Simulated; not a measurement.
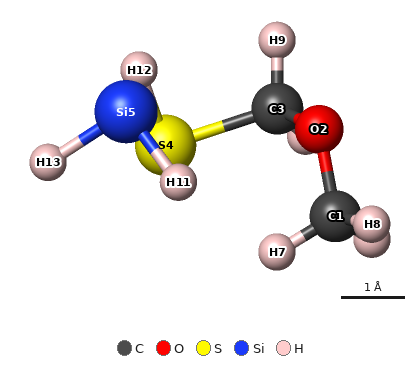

The structure as given in the input (ball-and-stick view, seen at a tilt; atoms are numbered from 1 in the order of the input). Bond lengths as drawn: C–H 1.10 to 1.11 Å, C–O 1.39 to 1.43 Å, C–S 1.89 Å, H–S 1.46 Å and H–Si 1.53 Å.

**C$_{2}$H$_{8}$OSSi: molecular dynamics (part 1 of 5)**

System: C$_{2}$H$_{8}$OSSi.
Method: UKS PBE-D4/6-31G*.

It belongs to a series of runs on one base structure; here: dynamics from the highest image of the converged band. Figures and captions count atoms from 1; the log counts them from 0 in places.

## Input file
```yaml
crystal:
  periodic: [false, false, false]
  atoms:
    - { symbol: C, position_ang: [-0.721468, -0.619857, 1.492752] }
    - { symbol: O, position_ang: [0.594873, -0.233693, 1.092638] }
    - { symbol: C, position_ang: [1.04042, -0.896312, -0.040184] }
    - { symbol: S, position_ang: [0.148836, -0.411126, -1.639218] }
    - { symbol: Si, position_ang: [0.020029, 2.109957, -1.215731] }
    - { symbol: H, position_ang: [-0.775711, -1.71149, 1.67764] }
    - { symbol: H, position_ang: [-1.467155, -0.338384, 0.724698] }
    - { symbol: H, position_ang: [-0.933747, -0.075443, 2.42371] }
    - { symbol: H, position_ang: [2.105696, -0.651978, -0.1636] }
    - { symbol: H, position_ang: [0.898326, -1.994142, 0.01575] }
    - { symbol: H, position_ang: [-1.033474, 1.97325, -0.118298] }
    - { symbol: H, position_ang: [1.076945, 0.703644, -1.823545] }
    - { symbol: H, position_ang: [-0.933072, 2.110775, -2.411813] }
magnetization:
  spin_polarized: true
basis:
  gaussian: { orbitals: "6-31G*" }
hamiltonian:
  xc: pbe
  dispersion: d4
md:
  timestep: 0.5
  n_steps: 200
  ensemble: nve
  temperature: 300.0
  initial_velocities: maxwell_boltzmann
  seed: 5419
```

Run on 2 threads of Intel Xeon Gold (Sapphire Rapids), 16 GiB of memory available, shared host.

Command:
```bash
dft run input.yaml --threads 2 --pin off --max-ram 3072MiB --backend cpu --events-out ev --progress --plain --runs-dir out
```

## The program's output
```
Engine: dft, x86_64-unknown-linux-gnu
Functional definition: PBE
  parameter kappa = 0.804
  parameter beta = 0.06672455060314922
  exchange = pbe_x(kappa = kappa, mu = beta*pi^2/3)
  correlation = pbe_c(beta = beta)
1245 factors; their error is unknown
mean field evaluation 1: about -22941.7866 eV, gradient 3.2e1 eV
mean field evaluation 2: about -22928.0712 eV, gradient 6.3e1 eV
mean field evaluation 4: about -22946.7924 eV, gradient 4.4e0 eV
mean field evaluation 8: about -22946.9096 eV, gradient 1.9e-1 eV
mean field evaluation 16: about -22946.8154 eV, gradient 3.5e-4 eV
mean field -22946.81543006 eV, -843.2799131446 hartree, gradient 3.1e-5 eV, S^2 0.000000; 0 other end points of the search recorded, 0 dependent functions left out
the calculation of the forces begins
reference -22946.81546308 eV, -843.2799143581 hartree; 29, 29 occupied and 70, 70 virtual orbitals, 1245 factors
md step     0: t =     0.00 fs  T =   300.0 K  F+E_penalty+E_count = -22947.14005168 eV  E_kin = 0.426558 eV  conserved = -22946.71349368 eV  (32 SCF iters)
these checks for a lower state are left out or cut short: starts, cluster_reference, orbital_swaps, neighbouring_geometries, increment
1245 factors; their error is unknown
mean field -22946.80857061 eV, -843.2796610646 hartree, gradient 2.5e-5 eV, S^2 0.000000; 0 other end points of the search recorded, 0 dependent functions left out
the calculation of the forces begins
reference -22946.80860369 eV, -843.2796622801 hartree; 29, 29 occupied and 70, 70 virtual orbitals, 1245 factors
md step     1: t =     0.50 fs  T =   295.1 K  F+E_penalty+E_count = -22947.13301201 eV  E_kin = 0.419631 eV  conserved = -22946.71338074 eV  (33 SCF iters, 3 dispersion substeps)
[... from here on the SCF iterations and repeated set-up lines of each step are left out, up to the last step ...]
md step     2: t =     1.00 fs  T =   281.6 K  F+E_penalty+E_count = -22947.11353294 eV  E_kin = 0.400405 eV  conserved = -22946.71312761 eV  (33 SCF iters, 3 dispersion substeps)
md step     3: t =     1.50 fs  T =   262.1 K  F+E_penalty+E_count = -22947.08549316 eV  E_kin = 0.372691 eV  conserved = -22946.71280246 eV  (33 SCF iters, 3 dispersion substeps)
md step     4: t =     2.00 fs  T =   240.1 K  F+E_penalty+E_count = -22947.05392662 eV  E_kin = 0.341439 eV  conserved = -22946.71248755 eV  (33 SCF iters, 3 dispersion substeps)
md step     5: t =     2.50 fs  T =   219.1 K  F+E_penalty+E_count = -22947.02372733 eV  E_kin = 0.311470 eV  conserved = -22946.71225734 eV  (34 SCF iters, 3 dispersion substeps)
md step     6: t =     3.00 fs  T =   201.4 K  F+E_penalty+E_count = -22946.99849619 eV  E_kin = 0.286343 eV  conserved = -22946.71215302 eV  (33 SCF iters, 3 dispersion substeps)
md step     7: t =     3.50 fs  T =   188.3 K  F+E_penalty+E_count = -22946.97987931 eV  E_kin = 0.267704 eV  conserved = -22946.71217522 eV  (34 SCF iters, 3 dispersion substeps)
md step     8: t =     4.00 fs  T =   179.5 K  F+E_penalty+E_count = -22946.96754169 eV  E_kin = 0.255252 eV  conserved = -22946.71228929 eV  (34 SCF iters, 3 dispersion substeps)
md step     9: t =     4.50 fs  T =   173.9 K  F+E_penalty+E_count = -22946.95969721 eV  E_kin = 0.247255 eV  conserved = -22946.71244186 eV  (33 SCF iters, 3 dispersion substeps)
md step    10: t =     5.00 fs  T =   169.8 K  F+E_penalty+E_count = -22946.95394842 eV  E_kin = 0.241371 eV  conserved = -22946.71257759 eV  (34 SCF iters, 3 dispersion substeps)
md step    11: t =     5.50 fs  T =   165.6 K  F+E_penalty+E_count = -22946.94816810 eV  E_kin = 0.235517 eV  conserved = -22946.71265145 eV  (34 SCF iters, 3 dispersion substeps)
md step    12: t =     6.00 fs  T =   160.8 K  F+E_penalty+E_count = -22946.94121934 eV  E_kin = 0.228583 eV  conserved = -22946.71263657 eV  (34 SCF iters, 3 dispersion substeps)
md step    13: t =     6.50 fs  T =   155.3 K  F+E_penalty+E_count = -22946.93337737 eV  E_kin = 0.220846 eV  conserved = -22946.71253103 eV  (33 SCF iters, 3 dispersion substeps)
md step    14: t =     7.00 fs  T =   150.5 K  F+E_penalty+E_count = -22946.92634293 eV  E_kin = 0.213980 eV  conserved = -22946.71236316 eV  (34 SCF iters, 3 dispersion substeps)
md step    15: t =     7.50 fs  T =   148.1 K  F+E_penalty+E_count = -22946.92277041 eV  E_kin = 0.210580 eV  conserved = -22946.71219074 eV  (34 SCF iters, 3 dispersion substeps)
md step    16: t =     8.00 fs  T =   150.0 K  F+E_penalty+E_count = -22946.92534538 eV  E_kin = 0.213258 eV  conserved = -22946.71208689 eV  (34 SCF iters, 3 dispersion substeps)
md step    17: t =     8.50 fs  T =   157.2 K  F+E_penalty+E_count = -22946.93565336 eV  E_kin = 0.223542 eV  conserved = -22946.71211110 eV  (34 SCF iters, 3 dispersion substeps)
md step    18: t =     9.00 fs  T =   169.5 K  F+E_penalty+E_count = -22946.95328243 eV  E_kin = 0.241003 eV  conserved = -22946.71227906 eV  (34 SCF iters, 3 dispersion substeps)
md step    19: t =     9.50 fs  T =   185.0 K  F+E_penalty+E_count = -22946.97561361 eV  E_kin = 0.263065 eV  conserved = -22946.71254887 eV  (34 SCF iters, 3 dispersion substeps)
md step    20: t =    10.00 fs  T =   200.9 K  F+E_penalty+E_count = -22946.99849108 eV  E_kin = 0.285655 eV  conserved = -22946.71283577 eV  (34 SCF iters, 3 dispersion substeps)
md step    21: t =    10.50 fs  T =   214.2 K  F+E_penalty+E_count = -22947.01753946 eV  E_kin = 0.304492 eV  conserved = -22946.71304713 eV  (34 SCF iters, 3 dispersion substeps)
md step    22: t =    11.00 fs  T =   222.6 K  F+E_penalty+E_count = -22947.02958180 eV  E_kin = 0.316462 eV  conserved = -22946.71312016 eV  (34 SCF iters, 3 dispersion substeps)
md step    23: t =    11.50 fs  T =   225.4 K  F+E_penalty+E_count = -22947.03358743 eV  E_kin = 0.320543 eV  conserved = -22946.71304410 eV  (34 SCF iters, 3 dispersion substeps)
md step    24: t =    12.00 fs  T =   223.6 K  F+E_penalty+E_count = -22947.03082381 eV  E_kin = 0.317964 eV  conserved = -22946.71286008 eV  (34 SCF iters, 3 dispersion substeps)
md step    25: t =    12.50 fs  T =   219.1 K  F+E_penalty+E_count = -22947.02422391 eV  E_kin = 0.311583 eV  conserved = -22946.71264121 eV  (34 SCF iters, 3 dispersion substeps)
md step    26: t =    13.00 fs  T =   214.4 K  F+E_penalty+E_count = -22947.01726511 eV  E_kin = 0.304802 eV  conserved = -22946.71246340 eV  (34 SCF iters, 3 dispersion substeps)
md step    27: t =    13.50 fs  T =   211.3 K  F+E_penalty+E_count = -22947.01280089 eV  E_kin = 0.300423 eV  conserved = -22946.71237802 eV  (35 SCF iters, 3 dispersion substeps)
md step    28: t =    14.00 fs  T =   210.9 K  F+E_penalty+E_count = -22947.01226150 eV  E_kin = 0.299865 eV  conserved = -22946.71239656 eV  (34 SCF iters, 3 dispersion substeps)
md step    29: t =    14.50 fs  T =   213.1 K  F+E_penalty+E_count = -22947.01545107 eV  E_kin = 0.302956 eV  conserved = -22946.71249480 eV  (34 SCF iters, 3 dispersion substeps)
md step    30: t =    15.00 fs  T =   216.8 K  F+E_penalty+E_count = -22947.02089893 eV  E_kin = 0.308270 eV  conserved = -22946.71262865 eV  (34 SCF iters, 3 dispersion substeps)
md step    31: t =    15.50 fs  T =   220.7 K  F+E_penalty+E_count = -22947.02653258 eV  E_kin = 0.313780 eV  conserved = -22946.71275247 eV  (35 SCF iters, 3 dispersion substeps)
md step    32: t =    16.00 fs  T =   223.3 K  F+E_penalty+E_count = -22947.03039940 eV  E_kin = 0.317569 eV  conserved = -22946.71283030 eV  (35 SCF iters, 3 dispersion substeps)
md step    33: t =    16.50 fs  T =   223.9 K  F+E_penalty+E_count = -22947.03125620 eV  E_kin = 0.318417 eV  conserved = -22946.71283944 eV  (35 SCF iters)
md step    34: t =    17.00 fs  T =   222.4 K  F+E_penalty+E_count = -22947.02895772 eV  E_kin = 0.316189 eV  conserved = -22946.71276861 eV  (34 SCF iters)
md step    35: t =    17.50 fs  T =   219.4 K  F+E_penalty+E_count = -22947.02463916 eV  E_kin = 0.312018 eV  conserved = -22946.71262126 eV  (34 SCF iters)
md step    36: t =    18.00 fs  T =   216.8 K  F+E_penalty+E_count = -22947.02066058 eV  E_kin = 0.308242 eV  conserved = -22946.71241827 eV  (35 SCF iters)
md step    37: t =    18.50 fs  T =   216.7 K  F+E_penalty+E_count = -22947.02025766 eV  E_kin = 0.308055 eV  conserved = -22946.71220217 eV  (35 SCF iters)
md step    38: t =    19.00 fs  T =   221.4 K  F+E_penalty+E_count = -22947.02685879 eV  E_kin = 0.314828 eV  conserved = -22946.71203128 eV  (34 SCF iters)
md step    39: t =    19.50 fs  T =   232.9 K  F+E_penalty+E_count = -22947.04316361 eV  E_kin = 0.331200 eV  conserved = -22946.71196384 eV  (40 SCF iters)
md step    40: t =    20.00 fs  T =   251.9 K  F+E_penalty+E_count = -22947.07025660 eV  E_kin = 0.358227 eV  conserved = -22946.71202959 eV  (34 SCF iters)
md step    41: t =    20.50 fs  T =   277.8 K  F+E_penalty+E_count = -22947.10716008 eV  E_kin = 0.394949 eV  conserved = -22946.71221076 eV  (32 SCF iters)
md step    42: t =    21.00 fs  T =   308.5 K  F+E_penalty+E_count = -22947.15112100 eV  E_kin = 0.438678 eV  conserved = -22946.71244289 eV  (33 SCF iters)
md step    43: t =    21.50 fs  T =   341.8 K  F+E_penalty+E_count = -22947.19861385 eV  E_kin = 0.485975 eV  conserved = -22946.71263868 eV  (35 SCF iters)
md step    44: t =    22.00 fs  T =   375.5 K  F+E_penalty+E_count = -22947.24668249 eV  E_kin = 0.533956 eV  conserved = -22946.71272697 eV  (35 SCF iters, 3 dispersion substeps)
md step    45: t =    22.50 fs  T =   408.9 K  F+E_penalty+E_count = -22947.29405576 eV  E_kin = 0.581377 eV  conserved = -22946.71267893 eV  (34 SCF iters, 3 dispersion substeps)
md step    46: t =    23.00 fs  T =   442.4 K  F+E_penalty+E_count = -22947.34159364 eV  E_kin = 0.629074 eV  conserved = -22946.71251935 eV  (34 SCF iters, 3 dispersion substeps)
md step    47: t =    23.50 fs  T =   478.0 K  F+E_penalty+E_count = -22947.39193226 eV  E_kin = 0.679623 eV  conserved = -22946.71230960 eV  (36 SCF iters, 3 dispersion substeps)
md step    48: t =    24.00 fs  T =   517.9 K  F+E_penalty+E_count = -22947.44855545 eV  E_kin = 0.736436 eV  conserved = -22946.71211930 eV  (34 SCF iters, 3 dispersion substeps)
md step    49: t =    24.50 fs  T =   564.6 K  F+E_penalty+E_count = -22947.51471882 eV  E_kin = 0.802717 eV  conserved = -22946.71200135 eV  (34 SCF iters, 3 dispersion substeps)
md step    50: t =    25.00 fs  T =   619.4 K  F+E_penalty+E_count = -22947.59262279 eV  E_kin = 0.880645 eV  conserved = -22946.71197743 eV  (34 SCF iters, 3 dispersion substeps)
md step    51: t =    25.50 fs  T =   682.9 K  F+E_penalty+E_count = -22947.68303891 eV  E_kin = 0.970994 eV  conserved = -22946.71204463 eV  (34 SCF iters, 3 dispersion substeps)
md step    52: t =    26.00 fs  T =   754.7 K  F+E_penalty+E_count = -22947.78533357 eV  E_kin = 1.073147 eV  conserved = -22946.71218671 eV  (33 SCF iters, 3 dispersion substeps)
md step    53: t =    26.50 fs  T =   833.6 K  F+E_penalty+E_count = -22947.89770829 eV  E_kin = 1.185323 eV  conserved = -22946.71238504 eV  (34 SCF iters, 3 dispersion substeps)
md step    54: t =    27.00 fs  T =   917.7 K  F+E_penalty+E_count = -22948.01749018 eV  E_kin = 1.304867 eV  conserved = -22946.71262324 eV  (33 SCF iters, 3 dispersion substeps)
md step    55: t =    27.50 fs  T =  1004.7 K  F+E_penalty+E_count = -22948.14140738 eV  E_kin = 1.428525 eV  conserved = -22946.71288267 eV  (31 SCF iters, 3 dispersion substeps)
md step    56: t =    28.00 fs  T =  1092.0 K  F+E_penalty+E_count = -22948.26587918 eV  E_kin = 1.552736 eV  conserved = -22946.71314269 eV  (31 SCF iters, 3 dispersion substeps)
md step    57: t =    28.50 fs  T =  1177.3 K  F+E_penalty+E_count = -22948.38734271 eV  E_kin = 1.673962 eV  conserved = -22946.71338042 eV  (31 SCF iters, 3 dispersion substeps)
md step    58: t =    29.00 fs  T =  1258.2 K  F+E_penalty+E_count = -22948.50259465 eV  E_kin = 1.789016 eV  conserved = -22946.71357868 eV  (31 SCF iters, 3 dispersion substeps)
md step    59: t =    29.50 fs  T =  1333.0 K  F+E_penalty+E_count = -22948.60904343 eV  E_kin = 1.895309 eV  conserved = -22946.71373432 eV  (31 SCF iters, 3 dispersion substeps)
md step    60: t =    30.00 fs  T =  1400.2 K  F+E_penalty+E_count = -22948.70475066 eV  E_kin = 1.990889 eV  conserved = -22946.71386209 eV  (31 SCF iters, 3 dispersion substeps)
md step    61: t =    30.50 fs  T =  1458.8 K  F+E_penalty+E_count = -22948.78818494 eV  E_kin = 2.074189 eV  conserved = -22946.71399547 eV  (31 SCF iters, 3 dispersion substeps)
md step    62: t =    31.00 fs  T =  1507.6 K  F+E_penalty+E_count = -22948.85772109 eV  E_kin = 2.143553 eV  conserved = -22946.71416766 eV  (31 SCF iters, 3 dispersion substeps)
md step    63: t =    31.50 fs  T =  1545.0 K  F+E_penalty+E_count = -22948.91116044 eV  E_kin = 2.196776 eV  conserved = -22946.71438422 eV  (31 SCF iters, 3 dispersion substeps)
md step    64: t =    32.00 fs  T =  1569.1 K  F+E_penalty+E_count = -22948.94565146 eV  E_kin = 2.231040 eV  conserved = -22946.71461144 eV  (32 SCF iters, 3 dispersion substeps)
md step    65: t =    32.50 fs  T =  1577.8 K  F+E_penalty+E_count = -22948.95819960 eV  E_kin = 2.243414 eV  conserved = -22946.71478518 eV  (32 SCF iters, 3 dispersion substeps)
md step    66: t =    33.00 fs  T =  1569.6 K  F+E_penalty+E_count = -22948.94662701 eV  E_kin = 2.231788 eV  conserved = -22946.71483881 eV  (31 SCF iters, 3 dispersion substeps)
md step    67: t =    33.50 fs  T =  1544.3 K  F+E_penalty+E_count = -22948.91055294 eV  E_kin = 2.195815 eV  conserved = -22946.71473835 eV  (32 SCF iters, 3 dispersion substeps)
md step    68: t =    34.00 fs  T =  1503.2 K  F+E_penalty+E_count = -22948.85189058 eV  E_kin = 2.137392 eV  conserved = -22946.71449894 eV  (32 SCF iters, 3 dispersion substeps)
md step    69: t =    34.50 fs  T =  1449.1 K  F+E_penalty+E_count = -22948.77460431 eV  E_kin = 2.060428 eV  conserved = -22946.71417588 eV  (32 SCF iters, 3 dispersion substeps)
md step    70: t =    35.00 fs  T =  1385.5 K  F+E_penalty+E_count = -22948.68386669 eV  E_kin = 1.970031 eV  conserved = -22946.71383581 eV  (32 SCF iters, 3 dispersion substeps)
md step    71: t =    35.50 fs  T =  1316.2 K  F+E_penalty+E_count = -22948.58503685 eV  E_kin = 1.871507 eV  conserved = -22946.71352965 eV  (32 SCF iters, 3 dispersion substeps)
md step    72: t =    36.00 fs  T =  1244.6 K  F+E_penalty+E_count = -22948.48287397 eV  E_kin = 1.769593 eV  conserved = -22946.71328083 eV  (32 SCF iters, 3 dispersion substeps)
md step    73: t =    36.50 fs  T =  1173.2 K  F+E_penalty+E_count = -22948.38117166 eV  E_kin = 1.668081 eV  conserved = -22946.71309055 eV  (32 SCF iters, 3 dispersion substeps)
md step    74: t =    37.00 fs  T =  1104.0 K  F+E_penalty+E_count = -22948.28273738 eV  E_kin = 1.569785 eV  conserved = -22946.71295218 eV  (32 SCF iters, 3 dispersion substeps)
md step    75: t =    37.50 fs  T =  1038.5 K  F+E_penalty+E_count = -22948.18951229 eV  E_kin = 1.476653 eV  conserved = -22946.71285917 eV  (31 SCF iters, 3 dispersion substeps)
md step    76: t =    38.00 fs  T =   977.5 K  F+E_penalty+E_count = -22948.10270111 eV  E_kin = 1.389896 eV  conserved = -22946.71280509 eV  (32 SCF iters, 3 dispersion substeps)
md step    77: t =    38.50 fs  T =   921.4 K  F+E_penalty+E_count = -22948.02290495 eV  E_kin = 1.310126 eV  conserved = -22946.71277939 eV  (32 SCF iters, 3 dispersion substeps)
md step    78: t =    39.00 fs  T =   870.4 K  F+E_penalty+E_count = -22947.95031575 eV  E_kin = 1.237551 eV  conserved = -22946.71276439 eV  (33 SCF iters, 3 dispersion substeps)
md step    79: t =    39.50 fs  T =   824.5 K  F+E_penalty+E_count = -22947.88501584 eV  E_kin = 1.172280 eV  conserved = -22946.71273606 eV  (33 SCF iters, 3 dispersion substeps)
md step    80: t =    40.00 fs  T =   784.0 K  F+E_penalty+E_count = -22947.82736028 eV  E_kin = 1.114689 eV  conserved = -22946.71267082 eV  (33 SCF iters, 3 dispersion substeps)
md step    81: t =    40.50 fs  T =   749.6 K  F+E_penalty+E_count = -22947.77834150 eV  E_kin = 1.065785 eV  conserved = -22946.71255612 eV  (33 SCF iters, 3 dispersion substeps)
md step    82: t =    41.00 fs  T =   722.6 K  F+E_penalty+E_count = -22947.73978379 eV  E_kin = 1.027386 eV  conserved = -22946.71239764 eV  (33 SCF iters, 3 dispersion substeps)
md step    83: t =    41.50 fs  T =   704.7 K  F+E_penalty+E_count = -22947.71422876 eV  E_kin = 1.002002 eV  conserved = -22946.71222628 eV  (33 SCF iters, 3 dispersion substeps)
md step    84: t =    42.00 fs  T =   697.9 K  F+E_penalty+E_count = -22947.70443578 eV  E_kin = 0.992345 eV  conserved = -22946.71209076 eV  (35 SCF iters, 3 dispersion substeps)
md step    85: t =    42.50 fs  T =   703.7 K  F+E_penalty+E_count = -22947.71260023 eV  E_kin = 1.000559 eV  conserved = -22946.71204106 eV  (33 SCF iters, 3 dispersion substeps)
md step    86: t =    43.00 fs  T =   722.6 K  F+E_penalty+E_count = -22947.73956376 eV  E_kin = 1.027457 eV  conserved = -22946.71210636 eV  (33 SCF iters, 3 dispersion substeps)
md step    87: t =    43.50 fs  T =   754.0 K  F+E_penalty+E_count = -22947.78435647 eV  E_kin = 1.072069 eV  conserved = -22946.71228721 eV  (33 SCF iters, 3 dispersion substeps)
md step    88: t =    44.00 fs  T =   795.9 K  F+E_penalty+E_count = -22947.84422655 eV  E_kin = 1.131668 eV  conserved = -22946.71255898 eV  (33 SCF iters, 3 dispersion substeps)
md step    89: t =    44.50 fs  T =   845.5 K  F+E_penalty+E_count = -22947.91504825 eV  E_kin = 1.202153 eV  conserved = -22946.71289497 eV  (32 SCF iters, 3 dispersion substeps)
md step    90: t =    45.00 fs  T =   899.2 K  F+E_penalty+E_count = -22947.99180160 eV  E_kin = 1.278527 eV  conserved = -22946.71327447 eV  (32 SCF iters, 3 dispersion substeps)
md step    91: t =    45.50 fs  T =   953.2 K  F+E_penalty+E_count = -22948.06895330 eV  E_kin = 1.355276 eV  conserved = -22946.71367706 eV  (32 SCF iters, 3 dispersion substeps)
md step    92: t =    46.00 fs  T =  1003.4 K  F+E_penalty+E_count = -22948.14082561 eV  E_kin = 1.426763 eV  conserved = -22946.71406262 eV  (32 SCF iters, 3 dispersion substeps)
md step    93: t =    46.50 fs  T =  1046.4 K  F+E_penalty+E_count = -22948.20222860 eV  E_kin = 1.487870 eV  conserved = -22946.71435857 eV  (32 SCF iters, 3 dispersion substeps)
md step    94: t =    47.00 fs  T =  1079.6 K  F+E_penalty+E_count = -22948.24952055 eV  E_kin = 1.535048 eV  conserved = -22946.71447283 eV  (31 SCF iters, 3 dispersion substeps)
md step    95: t =    47.50 fs  T =  1102.5 K  F+E_penalty+E_count = -22948.28190079 eV  E_kin = 1.567566 eV  conserved = -22946.71433453 eV  (32 SCF iters, 3 dispersion substeps)
md step    96: t =    48.00 fs  T =  1117.1 K  F+E_penalty+E_count = -22948.30233274 eV  E_kin = 1.588386 eV  conserved = -22946.71394638 eV  (32 SCF iters, 3 dispersion substeps)
md step    97: t =    48.50 fs  T =  1128.0 K  F+E_penalty+E_count = -22948.31731673 eV  E_kin = 1.603887 eV  conserved = -22946.71342996 eV  (32 SCF iters, 3 dispersion substeps)
md step    98: t =    49.00 fs  T =  1140.7 K  F+E_penalty+E_count = -22948.33498006 eV  E_kin = 1.621980 eV  conserved = -22946.71299977 eV  (31 SCF iters, 3 dispersion substeps)
md step    99: t =    49.50 fs  T =  1159.7 K  F+E_penalty+E_count = -22948.36186279 eV  E_kin = 1.648987 eV  conserved = -22946.71287561 eV  (31 SCF iters, 3 dispersion substeps)
md step   100: t =    50.00 fs  T =  1186.2 K  F+E_penalty+E_count = -22948.39976916 eV  E_kin = 1.686616 eV  conserved = -22946.71315325 eV  (32 SCF iters, 3 dispersion substeps)
md step   101: t =    50.50 fs  T =  1217.2 K  F+E_penalty+E_count = -22948.44446451 eV  E_kin = 1.730724 eV  conserved = -22946.71374081 eV  (31 SCF iters, 3 dispersion substeps)
md step   102: t =    51.00 fs  T =  1246.7 K  F+E_penalty+E_count = -22948.48708150 eV  E_kin = 1.772669 eV  conserved = -22946.71441226 eV  (32 SCF iters, 3 dispersion substeps)
md step   103: t =    51.50 fs  T =  1267.7 K  F+E_penalty+E_count = -22948.51746410 eV  E_kin = 1.802532 eV  conserved = -22946.71493229 eV  (31 SCF iters, 3 dispersion substeps)
```

Run time: the PBE-D4/6-31G* dynamics run behind this (13 atoms in its input) took 6.2 min (wall time) on 2 threads of Intel Xeon Gold 6455B (Sapphire Rapids). The machine was shared, and the program was a development build.
